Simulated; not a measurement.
## H-SiC-H chair bilayer (AA) in a perpendicular field

Aim: how the H-SiC-H chair bilayer (AA) screens a field along its normal, and what the field does to its bands. A positive field points along +c.

Calculated with an electronic-structure code; plane-wave DFT, r2SCAN-D4, built-in PAW, in the first sound run; inputs show where later runs differ.

## Step 1: The structure

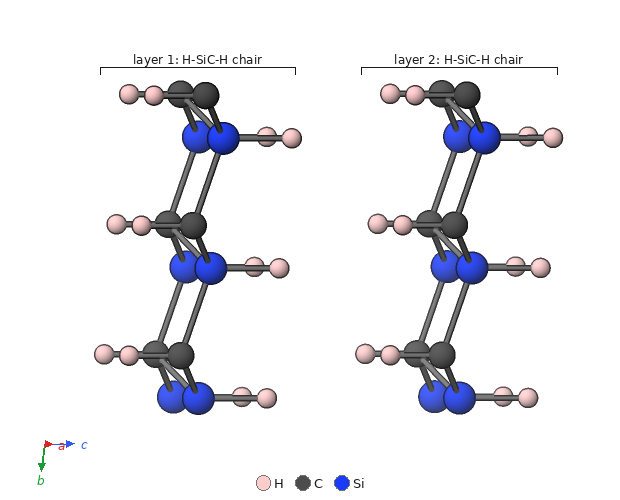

The cell as given, from the side, with the c axis across the page (hydrogen pink, carbon dark grey, silicon blue). 2×3×1 cells are drawn.

The cell holds 8 atoms: 4 H, 2 C and 2 Si. Its edges and angles: a = 3.086 Å, b = 3.086 Å, c = 48.027 Å, α = 90.0°, β = 90.0°, γ = 120.0°. Regions: layer 1: H-SiC-H chair, 4 atoms (2 H, 1 C and 1 Si); layer 2: H-SiC-H chair, 4 atoms (2 H, 1 C and 1 Si). Vacuum lies along c.

## Step 2: Relaxing the slab

The starting cell is a guess, so the in-plane lattice and the atoms are relaxed first, with the slab cut off from its images along the normal.

The input, input.yaml:

```yaml
crystal:
  lattice:
    - [3.0855, 0.0, 0.0]
    - [-1.54275, 2.6721213834, 0.0]
    - [0.0, 0.0, 48.0266666687]
  atoms:
    - { symbol: H, position: [0.6666666667, 0.3333333333, 0.4112298723] }
    - { symbol: C, position: [0.6666666667, 0.3333333333, 0.4335091616] }
    - { symbol: Si, position: [0.3333333333, 0.6666666667, 0.4464880622] }
    - { symbol: H, position: [0.3333333333, 0.6666666667, 0.4760549694] }
    - { symbol: H, position: [0.6666666667, 0.3333333333, 0.5239450306] }
    - { symbol: C, position: [0.6666666667, 0.3333333333, 0.5462243198] }
    - { symbol: Si, position: [0.3333333333, 0.6666666667, 0.5592032204] }
    - { symbol: H, position: [0.3333333333, 0.6666666667, 0.5887701277] }
  periodic: [true, true, false]
kpoints:
  mp_grid: { grid: [12, 12, 1] }
hamiltonian:
  xc: r2scan
  dispersion: d4
scf:
  occupations: { method: fermi_dirac, width: 0.05 }
  convergence: { dr2_threshold: 1.0e-09 }
relax:
  f_tol: 0.004
  max_steps: 90
  cell: {}
output:
  write_potential: true
  write_density: true
  volumetric_format: npy
```

Command:

```bash
> dft run input.yaml --threads 4 --pin off --max-ram 6144MiB --backend cpu --events-out ev --progress --plain --runs-dir out
```

Numbers of over 12 decimals in the logs are rounded to 6 here.

What it wrote:

```text
Warning: relax.cell: scf.convergence.dr2_threshold = 1e-9 eV is looser than the 2.33074849016e-10 eV advised for a relaxation that steers and ends on the stress (1e-10 eV for each atom of the cell: 8, times the square of relax.cell.stress_2d_tol = 0.05 N/m over 18.5 Å (the atoms' height at the walk's start and 5 Å past either face), 2.699e-2 GPa, over a crystal's default 0.05). What an SCF threshold leaves in a stress goes as its square root, and in the free energy as the threshold itself, and one threshold admits the most on a small cell: [figures from the program's tests cut] Set scf.convergence.dr2_threshold to 2.33074849016e-10 eV or tighter. [rest of the remark cut]
Engine: dft, x86_64-unknown-linux-gnu
Pseudopotentials: kind: paw
Pseudopotential: H, paw, valence charge 1, recommended cutoff 500 eV (meta_gga), H.paw
Pseudopotential: C, paw, valence charge 4, recommended cutoff 500 eV (meta_gga), C.paw
Pseudopotential: Si, paw, valence charge 4, recommended cutoff 500 eV (meta_gga), Si.paw
Functional definition: r2SCAN
  parameter k0 = 0.174
  parameter k1 = 0.065
  parameter a1 = 4.9479
  exchange = r2scan_x(k0 = k0, k1 = k1, a1 = a1)
  correlation = r2scan_c
Crystal: 8 atoms, lattice volume = 395.972 Å³
Basis set: ecut = 500 eV, 10111 PW (Γ), exchange–correlation on 96×96×1440 points (64 copies of the dense FFT grid, shifted against one another)
Bands: 18, of which v1, the nominal top of the filled ones, is band 10 counted from 1 (9 counted from 0)
Symmetry: 6 space group operations
Space group: P3m1 (ITA 156), of the structure as read, at distance tolerance 7.3e-5 Å
k-points: 19 of 144 (time reversal used)
Non-local potential: H, projectors of the file, l = 0: 2, l = 1: 1
Non-local potential: C, projectors of the file, l = 0: 2, l = 1: 2, l = 2: 1
Non-local potential: Si, projectors of the file, l = 0: 2, l = 1: 2, l = 2: 2
PAW form: soft (Blöchl's): semilocal exchange-correlation on the pseudo side does not see the compensation charge
PAW frozen core: C, regenerated for the run's functional (the file was generated under x = pbe(κ = 0.804, μ = 0.219515), c = pbe(β = 0.066725))
PAW frozen core: Si, regenerated for the run's functional (the file was generated under x = pbe(κ = 0.804, μ = 0.219515), c = pbe(β = 0.066725))
PAW one-centre angular grid: H, 302 points (default); XC on 160 Gauss nodes
PAW one-centre angular grid: C, 302 points (default); XC on 239 of its mesh's 2573 points in the sphere
PAW one-centre angular grid: Si, 302 points (default); XC on 160 Gauss nodes
Initial density: superposition of atomic densities (neutral atoms: chi_scale 0, normalization atom), corrected by the library's trained network
Initial wavefunctions: pseudopotential atomic-orbital guess
Functional: x = r2scan, c = r2scan; τ floored in thin density (d = 2e-4 eV/Å³)
SCF iter   1: F=—  HF=-1846.743205 eV  |F-HF|=—  |Δ(HF+E_count)|=         —  Δρ=2.55e-3  dr2=4.78e-2  dr2_τ=4.59e-1  ethr=1.77e-3  ⟨swp⟩=13.1  Hψ=3510  notcnv=0  defer=8
preconditioner: auto → Resta (q_TF=auto, 1.659 Å⁻¹)  ε∞=1.4  [insulator: Δε(μ)=3.482 eV  Ē_g=12.519 eV  σ=0.050 eV  W_gap=1.00  n_scr=24 (ndim 8)  ℏωp=8.3 eV  f_vac=0.759  D(μ)=0.00/eV (n_scr^D=0)  ε∞_Penn≈1.4  vacuum switching on, ρ_ref=1.1e-2 e/Å³]
SCF iter   2: F=—  HF=-1846.692769 eV  |F-HF|=—  |Δ(HF+E_count)|=   5.04e-2  Δρ=1.50e-3  dr2=1.00e-2  dr2_τ=2.34e-4  ethr=2.39e-4  ⟨swp⟩=4.5  Hψ=950  notcnv=0  defer=60
SCF iter   3: F=—  HF=-1846.694155 eV  |F-HF|=—  |Δ(HF+E_count)|=   1.39e-3  Δρ=4.80e-4  dr2=2.83e-3  dr2_τ=7.06e-5  ethr=5.00e-5  ⟨swp⟩=5.6  Hψ=849  notcnv=0  defer=58
SCF iter   4: F=—  HF=-1846.694044 eV  |F-HF|=—  |Δ(HF+E_count)|=   1.11e-4  Δρ=1.60e-4  dr2=2.57e-4  dr2_τ=5.07e-6  ethr=1.42e-5  ⟨swp⟩=3.9  Hψ=756  notcnv=0  defer=48
SCF iter   5: F=—  HF=-1846.694082 eV  |F-HF|=—  |Δ(HF+E_count)|=   3.82e-5  Δρ=5.08e-5  dr2=1.13e-5  dr2_τ=5.30e-7  ethr=1.29e-6  ⟨swp⟩=3.1  Hψ=605  notcnv=0  defer=48
SCF iter   6: F=—  HF=-1846.694102 eV  |F-HF|=—  |Δ(HF+E_count)|=   1.98e-5  Δρ=1.57e-5  dr2=1.07e-6  dr2_τ=1.46e-7  ethr=5.67e-8  ⟨swp⟩=2.5  Hψ=545  notcnv=0  defer=48
SCF iter   7: F=—  HF=-1846.694076 eV  |F-HF|=—  |Δ(HF+E_count)|=   2.58e-5  Δρ=3.68e-6  dr2=5.53e-8  dr2_τ=4.22e-9  ethr=5.37e-9  ⟨swp⟩=2.8  Hψ=591  notcnv=0  defer=48
SCF iter   8: F=—  HF=-1846.694076 eV  |F-HF|=—  |Δ(HF+E_count)|=   1.82e-7  Δρ=1.04e-6  dr2=1.33e-8  dr2_τ=2.37e-10  ethr=2.76e-10  ⟨swp⟩=2.8  Hψ=586  notcnv=0  defer=48
SCF iter   9: F=—  HF=-1846.694076 eV  |F-HF|=—  |Δ(HF+E_count)|=   9.41e-9  Δρ=4.40e-7  dr2=2.22e-9  dr2_τ=7.18e-11  ethr=6.66e-11  ⟨swp⟩=2.5  Hψ=518  notcnv=0  defer=48
SCF iter  10: F=-1846.694076 eV  HF=-1846.694076 eV  |F-HF|=3.03e-10  |Δ(HF+E_count)|=   1.51e-9  Δρ=1.04e-7  dr2=6.79e-11  dr2_τ=2.45e-12  ethr=5.00e-12  ⟨swp⟩=11.0  Hψ=2078  notcnv=0
SCF 1 converged in 10 iterations: F = -1846.694076 eV  dr2 = 6.79e-11
  greatest PAW one-centre occupation: 0.662 electrons in one spin orbital (limit 2), on the C atom at site 5 (counted from 0), in its partial waves of l = 0
relax step   1: F+E_penalty+E_count = -1846.69407605 eV  Δ(F+E_penalty+E_count) = +0.000e0 eV  max|allowed force component| = 2.240e0 eV/Å  Δτ_max = 0.0000 Å  P = +0.085 N/m  Ω = 395.972 Å³  fix = [c, alpha, beta]  reactions: c +0.000 N/m  (10 SCF iters, accepted)
Crystal: 8 atoms, lattice volume = 402.588 Å³
Basis set: ecut = 500 eV, 10243 PW (Γ), exchange–correlation on 96×96×1440 points (64 copies of the dense FFT grid, shifted against one another)
Initial density: handed on by an earlier stage of this run
Initial wavefunctions: those handed on with the density
iter 1 solved again at ethr=2.23e-3 eV; its pass at ethr=3.10e-3 eV (dr2=4.47e-1 eV) is discarded
SCF iter   1: F=—  HF=-1846.799429 eV  |F-HF|=—  |Δ(HF+E_count)|=         —  Δρ=1.14e-2  dr2=4.73e-1  dr2_τ=2.28e-1  ethr=2.23e-3  ⟨swp⟩=1.2  Hψ=3220  notcnv=0
preconditioner: auto → Resta (q_TF=auto, 1.654 Å⁻¹)  ε∞=1.5  [insulator: Δε(μ)=2.963 eV  Ē_g=12.225 eV  σ=0.050 eV  W_gap=1.00  n_scr=24 (ndim 8)  ℏωp=8.3 eV  f_vac=0.780  D(μ)=0.00/eV (n_scr^D=0)  ε∞_Penn≈1.5  vacuum switching on, ρ_ref=1.1e-2 e/Å³]
SCF iter   2: F=—  HF=-1846.839288 eV  |F-HF|=—  |Δ(HF+E_count)|=   3.99e-2  Δρ=4.63e-3  dr2=7.66e-2  dr2_τ=3.06e-3  ethr=2.23e-3  ⟨swp⟩=4.2  Hψ=1105  notcnv=0  defer=35
SCF iter   3: F=—  HF=-1846.837628 eV  |F-HF|=—  |Δ(HF+E_count)|=   1.66e-3  Δρ=2.75e-3  dr2=1.68e-2  dr2_τ=5.19e-4  ethr=3.83e-4  ⟨swp⟩=4.7  Hψ=828  notcnv=0  defer=44
[...]
relax step   5: F+E_penalty+E_count = -1846.86718234 eV  Δ(F+E_penalty+E_count) = -1.010e-4 eV  max|allowed force component| = 4.455e-3 eV/Å  Δτ_max = 0.0027 Å  P = -0.006 N/m  Ω = 399.389 Å³  energy of the carried Pulay correction = -1.768e-4 eV  fix = [c, alpha, beta]  reactions: c -0.000 N/m  (7 SCF iters, accepted)
[...]
relax step   6: F+E_penalty+E_count = -1846.86718391 eV  Δ(F+E_penalty+E_count) = -1.571e-6 eV  max|allowed force component| = 2.898e-4 eV/Å  Δτ_max = 0.0008 Å  P = +0.001 N/m  Ω = 399.373 Å³  energy of the carried Pulay correction = -1.760e-4 eV  fix = [c, alpha, beta]  reactions: c +0.000 N/m  (6 SCF iters, accepted)
Initial wavefunctions: pseudopotential atomic-orbital guess (no wavefunctions were taken with the density)
iter 1 solved again at ethr=8.88e-7 eV; its pass at ethr=3.10e-3 eV (dr2=1.78e-4 eV) is discarded
SCF iter   1: F=—  HF=-1846.867238 eV  |F-HF|=—  |Δ(HF+E_count)|=         —  Δρ=2.28e-5  dr2=5.37e-8  dr2_τ=2.63e-8  ethr=8.88e-7  ⟨swp⟩=4.9  Hψ=5044  notcnv=0
eigensolver tolerance schedule: the retry pair's looser diagonalisation over-reported the residual by 3304.82 of it (diagonalisation noise at 17.69 of the residual, at the tolerance the schedule requests for it); recorded, not acted on — ethr = c·dr2/N_el stays at c = 1.0e-1
preconditioner: auto → Resta (q_TF=auto, 1.656 Å⁻¹)  ε∞=1.5  [insulator: Δε(μ)=2.623 eV  Ē_g=12.138 eV  σ=0.050 eV  W_gap=1.00  n_scr=24 (ndim 8)  ℏωp=8.3 eV  f_vac=0.776  D(μ)=0.00/eV (n_scr^D=0)  ε∞_Penn≈1.5  vacuum switching on, ρ_ref=1.1e-2 e/Å³]
SCF iter   2: F=—  HF=-1846.867235 eV  |F-HF|=—  |Δ(HF+E_count)|=   3.27e-6  Δρ=1.15e-5  dr2=3.36e-8  dr2_τ=5.33e-7  ethr=2.68e-10  ⟨swp⟩=5.6  Hψ=1247  notcnv=0
SCF iter   3: F=—  HF=-1846.867305 eV  |F-HF|=—  |Δ(HF+E_count)|=   7.00e-5  Δρ=5.05e-6  dr2=9.12e-9  dr2_τ=3.43e-8  ethr=1.68e-10  ⟨swp⟩=4.3  Hψ=890  notcnv=0
SCF iter   4: F=—  HF=-1846.867344 eV  |F-HF|=—  |Δ(HF+E_count)|=   3.98e-5  Δρ=1.13e-6  dr2=3.03e-9  dr2_τ=1.14e-9  ethr=4.56e-11  ⟨swp⟩=4.2  Hψ=937  notcnv=0
SCF iter   5: F=—  HF=-1846.867349 eV  |F-HF|=—  |Δ(HF+E_count)|=   4.24e-6  Δρ=3.86e-7  dr2=1.42e-9  dr2_τ=9.89e-11  ethr=1.52e-11  ⟨swp⟩=3.9  Hψ=813  notcnv=0
iter 6 met the thresholds in force, and the SCF goes on: an eigenvalue changes by 4.57 meV, over its tolerance of 1.08 meV (output.eigenvalues, Limitations)
SCF iter   6: F=-1846.867349 eV  HF=-1846.867349 eV  |F-HF|=1.07e-8  |Δ(HF+E_count)|=   3.02e-7  Δρ=1.52e-7  dr2=1.55e-10  dr2_τ=1.43e-11  ethr=5.00e-12  ⟨swp⟩=20.8  Hψ=3588  notcnv=0
iter 7 met the thresholds in force, and the SCF goes on: an eigenvalue changes by 5.98 meV, over its tolerance of 1.04 meV (output.eigenvalues, Limitations)
SCF iter   7: F=-1846.867349 eV  HF=-1846.867349 eV  |F-HF|=6.33e-10  |Δ(HF+E_count)|=   1.02e-8  Δρ=2.88e-8  dr2=1.64e-11  dr2_τ=2.26e-13  ethr=1.00e-12  ⟨swp⟩=10.0  Hψ=2441  notcnv=0
Mixer restart at iter 7: flushing history
SCF iter   8: F=-1846.867349 eV  HF=-1846.867349 eV  |F-HF|=3.55e-11  |Δ(HF+E_count)|=  6.71e-10  Δρ=5.32e-8  dr2=7.73e-11  dr2_τ=3.00e-13  ethr=1.00e-12  ⟨swp⟩=10.3  Hψ=2370  notcnv=0
SCF 7 converged in 8 iterations: F = -1846.867349 eV  dr2 = 7.73e-11
relax step   7: F+E_penalty+E_count = -1846.86734889 eV  Δ(F+E_penalty+E_count) = -1.650e-4 eV  max|allowed force component| = 2.986e-4 eV/Å  Δτ_max = 0.0000 Å  P = -0.000 N/m  Ω = 399.373 Å³  fix = [c, alpha, beta]  reactions: c -0.000 N/m  stress off target by 3.84e-4 N/m on what of the cell is left free  SCF on the basis re-selected at this cell (its energy is not comparable with the rows above)  (8 SCF iters)
basis re-selected at this cell: Δ(F+E_penalty+E_count) = -1.650e-4 eV, ΔP = -0.001 N/m vs the last step (what re-selecting the basis moved, of the pressure what is left beyond the Pulay correction that the steps carried, after the strain that the cell walked since its last selection, with what the two solves' SCF thresholds leave and, on support functions, any second-order correction that the steps lacked; it is no m [...]
WARN: The output density's exchange-correlation potential varies sharply where the density is thin. Do not read a vacuum level from v_tot or v_xc, or from such a field of the output density. On a cell that repeats whose density bears no net charge and no dipole along the vacuum's axis use v_es (v_loc + v_h of the components); under efield.dipole_correction with no amplitude use v_es + v_field, which holds any externa [...]
SCF converged after 8 iterations
an eigenvalue changed by more than its tolerance at an iteration that met the thresholds in force, so the SCF went on 2 times, its first undamped step at iteration 7: the last check found none over its tolerance
Free energy (F): -1846.867349 eV
Harris-Foulkes:  -1846.867349 eV  (|F-HF|=3.55e-11)
Internal energy: -1846.867349 eV  (E = F + TS)
E sigma→0 (E₀):  -1846.867349 eV
Fermi energy:    -3.373232 eV
--- Per-component energies (eV) ---
  E_band       = -221.922681
  E_kinetic    = 324.245659
  E_local      = -39668.951194  (includes V_loc(G=0)·N_el)
  E_nonlocal   = 108.596750
  E_hartree    = 19653.930257
  E_xc         = -237.302980
  E_vxc        = -286.339355  (∫ρ·V_xc dr)
  E_paw        = -1243.122897  (= ΣΔE_a)
  E_vpaw       = -21.519330  (= ΣTr[D̂ρ^β])
  E_aug_tail   = -0.001821  (compensation charges beyond the density's cutoff)
  E_vtau       = 14.186486  (kinetic-family band-sum trace: ∫τ·v_τ [+ j·A + Jᵃ·Aᵃ] dr)
  E_ewald      = 19216.256704
  E_disp       = -0.315414  (pairwise vdW)
  E_core_change = -0.202413  (= ΣΔE_core)
  E_smearing   = -0.000000  (= −TS)
  E_closure    = 0.000000  (closes the sum)
  Σ components = -1846.867349   (vs F -1846.867349, Δ=0.00e0)
--- Forces (eV/Å), atoms counted from 1 ---
  atom   1  H     -0.00000000    -0.00000000     0.00002129
  atom   2  C      0.00000000     0.00000000    -0.00002248
  atom   3  Si     0.00000000    -0.00000000     0.00025331
  atom   4  H      0.00000000     0.00000000    -0.00025641
  atom   5  H     -0.00000000    -0.00000000    -0.00000602
  atom   6  C     -0.00000000     0.00000000     0.00002309
  atom   7  Si     0.00000000    -0.00000000     0.00030240
  atom   8  H      0.00000000     0.00000000    -0.00028490
  max |Σ_I F_I| component: 3.03e-5 eV/Å
--- 2D stress c σ (N/m, compression-positive) ---
       -0.000384      -0.000000      -0.000000
       -0.000000      -0.000384       0.000000
       -0.000000       0.000000      -0.000000
  P = ½ c Tr σ = -0.0004 N/m
--- Band table (eV; the first three rows and the last of 19) ---
  k-point 0: bands = [... 6 lower, -6.4797, -6.4797, -4.6843, -4.6843, -2.0732 (-2.0737°), -1.5994, -1.0286, -0.2144, ... 4 higher]
  k-point 1: bands = [... 6 lower, -6.9953, -6.6326, -5.2595, -4.8373, -1.9427 (-1.9430°), -1.4570, -0.8882, -0.0756, ... 4 higher]
  k-point 2: bands = [... 6 lower, -7.0272, -7.0092, -6.4971, -5.2140, -1.5691 (-1.5692°), -1.0327, -0.4766, 0.2003, ... 4 higher]
  k-point 18: bands = [... 6 lower, -9.4095, -8.8255, -8.7867, -6.9413, -0.8295, 1.0775, 1.0802, 1.3008, ... 4 higher]
  ° read free of the cell's end (the report's vacuum.weakly_bound_levels)
--- Relaxed structure (6 steps of the walk, 6 accepted, 1 SCFs on fresh bases) ---
  F+E_penalty+E_count = -1846.86734889 eV   max|allowed force component| = 2.986e-4 eV/Å   (the final SCF, on the basis selected at the relaxed cell)
  cell:  # Å, volume = 399.3732 Å³
    - [3.098724, 0.0, 0]
    - [-1.549362, 2.683574, 0]
    - [0, 0, 48.0266666687]
  atoms:
    - { symbol: H, position: [0.666667, 0.333333, 0.415961] }
    - { symbol: C, position: [0.666667, 0.333333, 0.438887] }
    - { symbol: Si, position: [0.333333, 0.666667, 0.450776] }
    - { symbol: H, position: [0.333333, 0.666667, 0.481729] }
    - { symbol: H, position: [0.666667, 0.333333, 0.518667] }
    - { symbol: C, position: [0.666667, 0.333333, 0.541573] }
    - { symbol: Si, position: [0.333333, 0.666667, 0.553434] }
    - { symbol: H, position: [0.333333, 0.666667, 0.584397] }
```

Elapsed: 45 s, on 4 threads of Intel Xeon Platinum 8488C (Sapphire Rapids), shared host; peak memory 1.4 GiB; 2.9 min of CPU time.

Relaxation path:

```
step  energy less that of the first step (eV)  largest force component (eV/Å)  volume (Å³)
   1                                   0.0000                          2.2400       395.97
   2                                  -0.1482                          0.4659       402.59
   3                                  -0.1724                          0.0703       400.36
   4                                  -0.1730                          0.0190       399.83
   5                                  -0.1731                          0.0045       399.39
   6                                  -0.1731                          0.0003       399.37
  7*                                  -0.1733                          0.0003       399.37
```

Relaxation steps marked * repeat the geometry before them on a plane-wave basis chosen anew for their cell, so energy and pressure can jump there.

The run keeps the 6 symmetry operations that it works with, so distortions that break them were not tested.

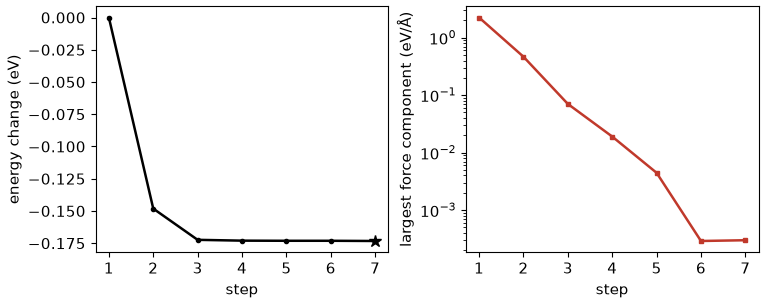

Energy and largest force along the relaxation. Stars mark steps on a basis chosen anew.

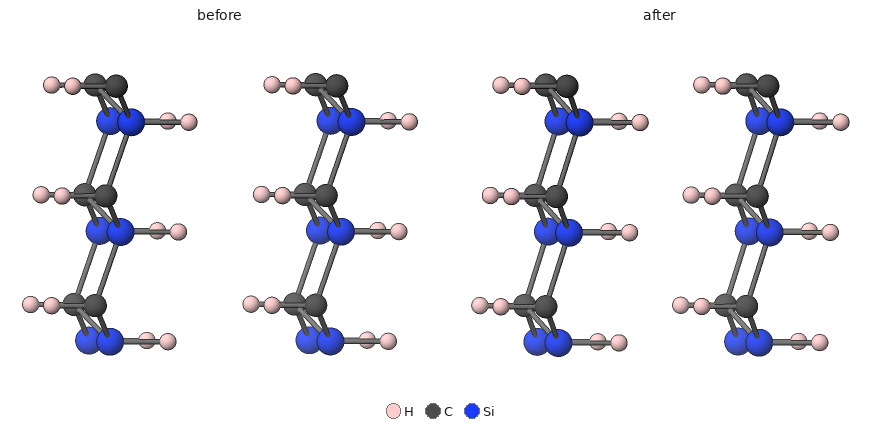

Before and after, at one scale.

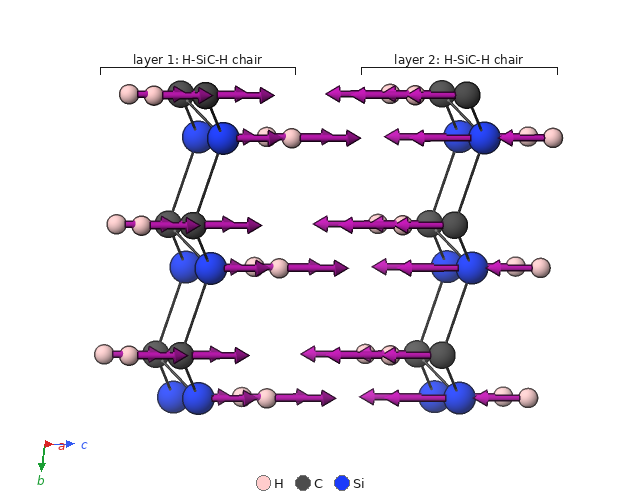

Displacements in the relaxation, exaggerated, measured against the changing cell; the longest in the cell stands for 0.28 Å. 2×3×1 cells are drawn.

```
cell as run  before  after  change
      a (Å)   3.086  3.099  +0.4 %
      b (Å)   3.086  3.099  +0.4 %
```

The atoms that moved most (Å, along periodic axes as changes of fractional coordinates times the final cell, across vacuum about the mean position):

```
atom     dx     dy      dz  length
 Si7  0.000  0.000  -0.277   0.277
  H4  0.000  0.000   0.273   0.273
  C2  0.000  0.000   0.258   0.258
  H5  0.000  0.000  -0.253   0.253
  H1  0.000  0.000   0.227   0.227
  C6  0.000  0.000  -0.223   0.223
  H8  0.000  0.000  -0.210   0.210
 Si3  0.000  0.000   0.206   0.206
```

Numbers from this step:

```
gap on the k-mesh : 2.611 eV
```

The lattice constant a goes from 3.086 to 3.099 Å.

(Part 1 of 4 ends here.)

[Logs are printed without paths, hosts, clocks, repeated set-up lines and the standing remarks that a program may print on its own settings, such as how far it seeks lower states.]

[Hosts, paths, dates, database ids (printed as entryN), source tags and the programs' standing remarks are cut or masked in the printed files.]

[Maps of the electrostatic potential energy from the program leave out the sawtooth potential of an applied field or a dipole correction, so their vacuum need not be flat; planar profiles and work functions include it.]
